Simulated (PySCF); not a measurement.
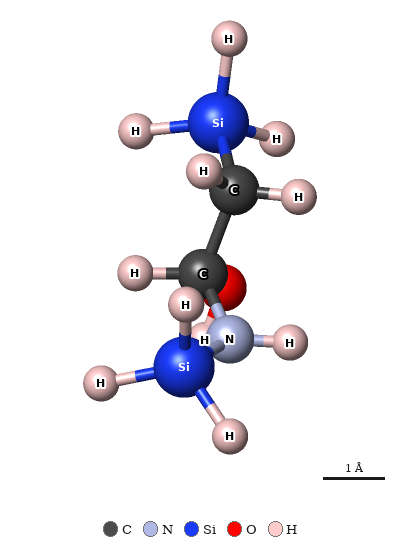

The structure as given in the input (ball-and-stick view, seen at an oblique angle).

## Run report: C2H11NOSi2, geometry relaxation

System: C2H11NOSi2.
Method: PBE0-D3(BJ)/def2-SVP geometry optimisation, gas phase (PySCF 2.14.0).

## Input file
```
{"job": {"xc": "PBE0", "basis": "def2-SVP", "d3": "d3bj", "grid": 2, "kind": "geom", "shake": 0.01}, "charge": 0, "multiplicity": 1}
C     -0.015931    -0.244188    -0.430346
N     -1.341020    -0.699302    -0.054363
Si    -2.728257     0.327347     0.082849
C      0.856224     0.284854     0.710967
Si     2.630069     0.322310     0.119909
O      0.694840    -1.246666    -1.048025
H     -0.188344     0.598672    -1.153058
H     -1.237259    -1.461277     0.589763
H     -3.801289    -0.587533     0.409005
H     -2.848030     0.981186    -1.200296
H     -2.626541     1.360933     1.142130
H      0.724088    -0.404629     1.561017
H      0.428532     1.264242     1.032113
H      3.190826    -1.008156     0.100201
H      2.695623     0.965458    -1.180190
H      3.373242     1.162291     1.107913
H      0.183711    -1.615740    -1.769501
```

The first line tells a small driver script what to run in PySCF; the rest is the geometry in Å.

Run on 1 CPU thread, shared host.

Launch command:
```bash
OMP_NUM_THREADS=1 python <driver script> task.json out
```

## The program's output
```
step   0  E = -790.97395491  max force = 0.023022
step   1  E = -790.98169793  max force = 0.003924
step   2  E = -790.98206635  max force = 0.001063
step   3  E = -790.98216088  max force = 0.001364
step   4  E = -790.98222777  max force = 0.001286
step   5  E = -790.98230690  max force = 0.001119
step   6  E = -790.98235116  max force = 0.000790
step   7  E = -790.98235832  max force = 0.000301
optimisation converged
```

## Trajectory as extended XYZ (Å, eV, eV/Å), 8 frames, from step=0 to step=7
```
17
Properties=species:S:1:pos:R:3:forces:R:3 step=0 energy=-21523.49762
C    -0.0159   -0.2442   -0.4304   -1.0601   1.1838  -0.2615
N    -1.3410   -0.6993   -0.0544    0.8612   0.2198  -0.3215
Si   -2.7283    0.3273    0.0828    0.8869  -0.2598   0.4374
C     0.8562    0.2848    0.7110   -1.1373   0.0076  -0.1633
Si    2.6301    0.3223    0.1199   -0.1467   0.6952   1.0336
O     0.6948   -1.2467   -1.0480    0.7102  -0.7925  -0.0154
H    -0.1883    0.5987   -1.1531    0.0897  -0.1375   0.2346
H    -1.2373   -1.4613    0.5898   -0.2143  -0.5641   0.5154
H    -3.8013   -0.5875    0.4090   -0.8433  -0.3853   0.1346
H    -2.8480    0.9812   -1.2003   -0.2979   0.5189  -0.8096
H    -2.6265    1.3609    1.1421   -0.0870   0.2892   0.2108
H     0.7241   -0.4046    1.5610    0.2395  -0.0014   0.1183
H     0.4285    1.2642    1.0321    0.4548  -0.3414  -0.0872
H     3.1908   -1.0082    0.1002    0.4630  -0.7862  -0.0405
H     2.6956    0.9655   -1.1802    0.1018   0.3328  -0.7609
H     3.3732    1.1623    1.1079    0.2465   0.0289  -0.0284
H     0.1837   -1.6157   -1.7695   -0.2669  -0.0081  -0.1963
17
Properties=species:S:1:pos:R:3:forces:R:3 step=1 energy=-21523.70832
C    -0.0370   -0.2797   -0.4618    0.1306  -0.2018   0.0629
N    -1.3425   -0.7102   -0.0344   -0.0733   0.0290   0.0779
Si   -2.7372    0.3223    0.0726   -0.0256   0.0749   0.0624
C     0.8654    0.2258    0.6641   -0.0611  -0.0825   0.0592
Si    2.6860    0.4116    0.1876   -0.0312  -0.0902  -0.1739
O     0.6349   -1.3480   -1.0791    0.0646   0.1110   0.0499
H    -0.1928    0.5480   -1.1799   -0.0145   0.1010  -0.0843
H    -1.2831   -1.4744    0.6372    0.0020   0.0428  -0.0409
H    -3.9110   -0.5408    0.3865   -0.0073  -0.0400   0.0154
H    -2.9375    1.0096   -1.2361    0.0405   0.0024  -0.0604
H    -2.6625    1.3970    1.1227    0.0040  -0.0364  -0.0250
H     0.8065   -0.4804    1.5123    0.0129   0.0253  -0.0224
H     0.4796    1.1893    1.0275   -0.0482   0.0477   0.0561
H     3.3547   -0.9155    0.1213    0.0617  -0.0465  -0.0149
H     2.7883    1.0896   -1.1399    0.0305   0.0280  -0.0271
H     3.4246    1.2428    1.1883   -0.0725   0.0352   0.0557
H     0.0545   -1.6864   -1.7707   -0.0131  -0.0001   0.0094
17
Properties=species:S:1:pos:R:3:forces:R:3 step=2 energy=-21523.71834
C    -0.0379   -0.2885   -0.4410    0.0328  -0.0360   0.0110
N    -1.3473   -0.7158   -0.0182    0.0173   0.0191   0.0035
Si   -2.7311    0.3330    0.0631   -0.0401   0.0047  -0.0192
C     0.8646    0.2086    0.6819   -0.0435   0.0449   0.0547
Si    2.6728    0.4104    0.1627    0.0103  -0.0358  -0.0488
O     0.6462   -1.3448   -1.0615   -0.0511   0.0156  -0.0074
H    -0.1958    0.5466   -1.1567    0.0109   0.0063  -0.0092
H    -1.2975   -1.4762    0.6566    0.0057   0.0099   0.0016
H    -3.9158   -0.5202    0.3712    0.0020  -0.0024   0.0059
H    -2.8944    1.0027   -1.2627    0.0154  -0.0019  -0.0047
H    -2.6574    1.4165    1.1005    0.0003  -0.0064  -0.0011
H     0.8234   -0.5066    1.5221    0.0229  -0.0103  -0.0089
H     0.4744    1.1662    1.0637    0.0159  -0.0131   0.0188
H     3.3705   -0.9042    0.0693    0.0091   0.0139  -0.0040
H     2.7541    1.1147   -1.1549    0.0001  -0.0006   0.0052
H     3.3933    1.2436    1.1767   -0.0125   0.0148   0.0145
H     0.0689   -1.6853   -1.7545    0.0046  -0.0228  -0.0119
17
Properties=species:S:1:pos:R:3:forces:R:3 step=3 energy=-21523.72092
C    -0.0345   -0.2877   -0.4232   -0.0702   0.0604  -0.0650
N    -1.3491   -0.7016   -0.0042    0.0329  -0.0134   0.0621
Si   -2.7434    0.3359    0.0500    0.0216  -0.0064  -0.0574
C     0.8772    0.1976    0.6977   -0.0292   0.0050  -0.0091
Si    2.6766    0.4078    0.1480    0.0130   0.0111   0.0258
O     0.6367   -1.3476   -1.0504   -0.0012  -0.0209  -0.0014
H    -0.1862    0.5517   -1.1373    0.0290  -0.0096   0.0213
H    -1.3046   -1.4577    0.6751   -0.0117  -0.0115   0.0150
H    -3.9238   -0.5260    0.3527    0.0071   0.0054  -0.0009
H    -2.8872    0.9877   -1.2876   -0.0057   0.0029   0.0116
H    -2.6916    1.4301    1.0762   -0.0061   0.0052   0.0075
H     0.8499   -0.5274    1.5298    0.0184  -0.0243  -0.0090
H     0.4946    1.1509    1.0977    0.0094  -0.0187  -0.0075
H     3.3883   -0.8974    0.0279   -0.0088   0.0151   0.0014
H     2.7367    1.1321   -1.1600   -0.0097  -0.0077   0.0047
H     3.3955    1.2369    1.1683    0.0111  -0.0007  -0.0113
H     0.0558   -1.6849   -1.7426    0.0001   0.0081   0.0122
17
Properties=species:S:1:pos:R:3:forces:R:3 step=4 energy=-21523.72273
C    -0.0380   -0.2970   -0.4048   -0.0584   0.0026  -0.0298
N    -1.3518   -0.7083    0.0172    0.0058   0.0544   0.0439
Si   -2.7348    0.3452    0.0330   -0.0024  -0.0440  -0.0306
C     0.8829    0.1760    0.7134    0.0137  -0.0193  -0.0357
Si    2.6703    0.4176    0.1353    0.0041   0.0431   0.0661
O     0.6255   -1.3554   -1.0418    0.0414  -0.0300  -0.0205
H    -0.1888    0.5482   -1.1124    0.0205  -0.0118   0.0205
H    -1.3172   -1.4571    0.7053    0.0033   0.0083   0.0005
H    -3.9272   -0.5001    0.3347   -0.0067   0.0118  -0.0048
H    -2.8491    0.9739   -1.3185   -0.0100   0.0023   0.0145
H    -2.6875    1.4563    1.0408   -0.0021   0.0098   0.0064
H     0.8783   -0.5658    1.5311    0.0065  -0.0219  -0.0149
H     0.5003    1.1181    1.1376   -0.0068  -0.0038  -0.0077
H     3.4033   -0.8709   -0.0222   -0.0120   0.0001   0.0045
H     2.6952    1.1671   -1.1592   -0.0106  -0.0068  -0.0043
H     3.3903    1.2419    1.1596    0.0187  -0.0091  -0.0239
H     0.0392   -1.6893   -1.7309   -0.0050   0.0143   0.0159
17
Properties=species:S:1:pos:R:3:forces:R:3 step=5 energy=-21523.72489
C    -0.0357   -0.2978   -0.3888   -0.0381   0.0146   0.0009
N    -1.3521   -0.6918    0.0403    0.0112   0.0299   0.0408
Si   -2.7439    0.3498    0.0159    0.0243  -0.0272  -0.0158
C     0.8975    0.1552    0.7259    0.0487  -0.0116  -0.0171
Si    2.6747    0.4216    0.1265   -0.0094   0.0464   0.0575
O     0.6136   -1.3610   -1.0329    0.0106  -0.0240  -0.0285
H    -0.1764    0.5535   -1.0903    0.0016  -0.0092   0.0019
H    -1.3233   -1.4310    0.7390   -0.0029   0.0067  -0.0066
H    -3.9340   -0.4978    0.3194   -0.0073   0.0038  -0.0064
H    -2.8449    0.9511   -1.3485   -0.0116   0.0035   0.0042
H    -2.7210    1.4816    1.0018    0.0012   0.0025   0.0018
H     0.9100   -0.6062    1.5256   -0.0060  -0.0082  -0.0115
H     0.5187    1.0868    1.1743   -0.0204   0.0053   0.0083
H     3.4167   -0.8556   -0.0683   -0.0053  -0.0158   0.0048
H     2.6667    1.1931   -1.1549   -0.0041  -0.0025  -0.0112
H     3.4074    1.2355    1.1500    0.0121  -0.0093  -0.0190
H     0.0169   -1.6863   -1.7168   -0.0045  -0.0050  -0.0041
17
Properties=species:S:1:pos:R:3:forces:R:3 step=6 energy=-21523.72609
C    -0.0345   -0.2995   -0.3783   -0.0057  -0.0043  -0.0041
N    -1.3505   -0.6787    0.0619   -0.0009   0.0118   0.0254
Si   -2.7469    0.3538    0.0027    0.0081  -0.0048   0.0028
C     0.9100    0.1373    0.7340    0.0406   0.0016  -0.0135
Si    2.6791    0.4287    0.1244   -0.0097   0.0140   0.0021
O     0.5988   -1.3670   -1.0338    0.0038   0.0074   0.0006
H    -0.1703    0.5561   -1.0746   -0.0024   0.0020  -0.0054
H    -1.3261   -1.4087    0.7699   -0.0036  -0.0016  -0.0072
H    -3.9373   -0.4922    0.3095   -0.0036  -0.0012  -0.0044
H    -2.8405    0.9310   -1.3724   -0.0031   0.0001  -0.0038
H    -2.7403    1.5040    0.9679    0.0030  -0.0020  -0.0011
H     0.9348   -0.6421    1.5157   -0.0091   0.0015   0.0008
H     0.5288    1.0576    1.2041   -0.0175  -0.0097   0.0086
H     3.4243   -0.8425   -0.0982   -0.0011  -0.0104   0.0029
H     2.6461    1.2150   -1.1483    0.0040  -0.0030  -0.0034
H     3.4249    1.2330    1.1445   -0.0005  -0.0014  -0.0006
H    -0.0094   -1.6852   -1.7109   -0.0022   0.0000   0.0004
17
Properties=species:S:1:pos:R:3:forces:R:3 step=7 energy=-21523.72629
C    -0.0342   -0.2975   -0.3765    0.0012  -0.0082  -0.0034
N    -1.3496   -0.6743    0.0676    0.0012   0.0058   0.0155
Si   -2.7484    0.3537    0.0006    0.0007   0.0018  -0.0001
C     0.9135    0.1351    0.7348    0.0151   0.0104  -0.0063
Si    2.6813    0.4291    0.1240   -0.0037  -0.0014  -0.0080
O     0.5957   -1.3651   -1.0351   -0.0022   0.0051  -0.0008
H    -0.1701    0.5590   -1.0718   -0.0033   0.0026  -0.0003
H    -1.3256   -1.4033    0.7764   -0.0004  -0.0034  -0.0063
H    -3.9381   -0.4938    0.3068   -0.0005  -0.0009  -0.0018
H    -2.8413    0.9257   -1.3768   -0.0003  -0.0004  -0.0023
H    -2.7467    1.5074    0.9616    0.0011  -0.0014  -0.0007
H     0.9390   -0.6481    1.5126   -0.0037   0.0010   0.0020
H     0.5298    1.0519    1.2099   -0.0065  -0.0054   0.0090
H     3.4235   -0.8440   -0.1005   -0.0002  -0.0024   0.0025
H     2.6475    1.2156   -1.1487    0.0034  -0.0025  -0.0002
H     3.4302    1.2311    1.1433   -0.0022   0.0010   0.0023
H    -0.0158   -1.6821   -1.7098    0.0005  -0.0016  -0.0009
```

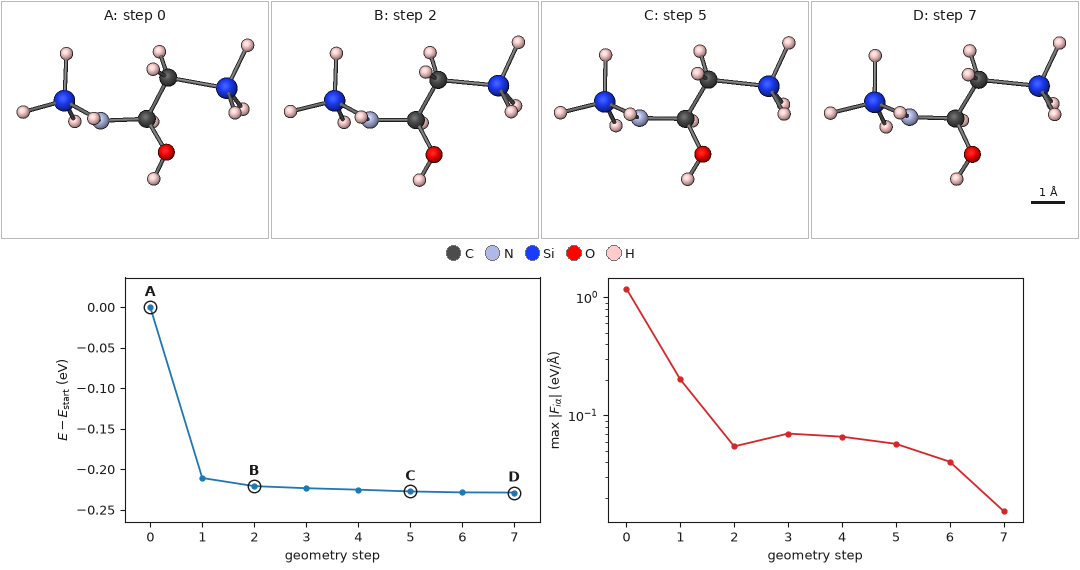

Frames of the relaxation (ball-and-stick view, seen at a tilt) above the curves, on which the letters mark them (steps are counted from 0).

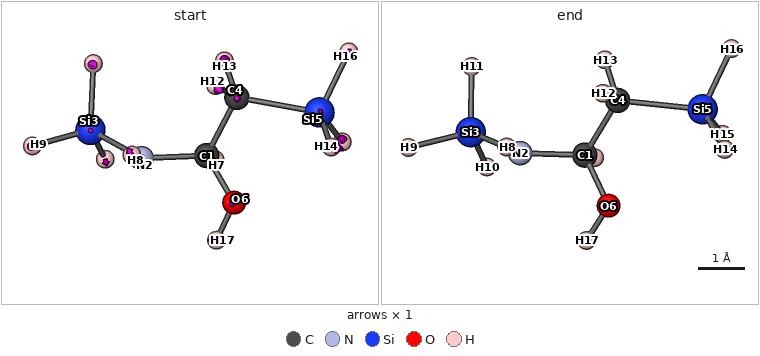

Before (left) and after (right) the relaxation, at one scale (ball-and-stick view, seen at a tilt). The pink arrows give the displacements, at true length. The largest move after the best rigid fit is that of H14, 0.35 Å. Largest moves by element: H 0.35 Å, C 0.16 Å, O 0.16 Å, N 0.13 Å, Si 0.12 Å. Among the contacts that change: Si3–H10 1.445 → 1.494 Å, Si5–H14 1.444 → 1.491 Å, Si5–H15 1.452 → 1.496 Å, C1–O6 1.375 → 1.404 Å. Among the angles that change: Si5–C4–H13 115.9° → 109.6°, C1–C4–Si5 108.2° → 112.9°, C1–N2–H8 108.1° → 112.4°. The energy falls by 0.229 eV in 7 geometry steps. Largest force component: 1.2 eV/Å at the start, 0.015 eV/Å at the end. (Atoms are counted from 1 in the order of the input.)

## Results in brief

| quantity | value |
| --- | --- |
| outcome | converged |
| total energy | −790.982358 hartree |
| dipole moment | 1.57 D |
| point group | C1 |
| wall time | 97 s |
| peak memory | 0.76 GiB |

Hardware: one thread of Arm Neoverse V1. The machine was shared with other jobs.
